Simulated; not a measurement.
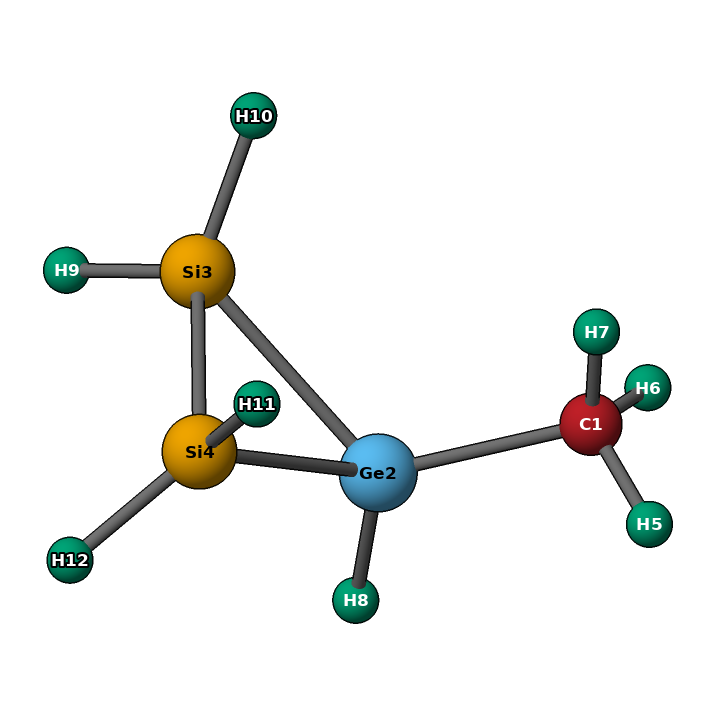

The questions are on Mulliken charges. Computed geometry: PBE-D4/def2-SVP optimisation. No frequency run is at hand to confirm it as a minimum. Method: RKS PBE-D4/def2-SVP.

Give the Mulliken charges atom by atom.

```
atom  value (e)
  C1      −0.22
 Ge2       0.05
 Si3       0.02
 Si4       0.02
  H5       0.07
  H6       0.07
  H7       0.07
  H8      −0.02
  H9      −0.01
 H10      −0.02
 H11      −0.02
 H12      −0.01
```

Mulliken values depend strongly on the basis set and can even reverse the polarity of a bond.

The run behind this (12 atoms in its input) needed 8.5 s (wall time) on 4 threads of Arm Neoverse V1. The host was shared, and the program was a development build.
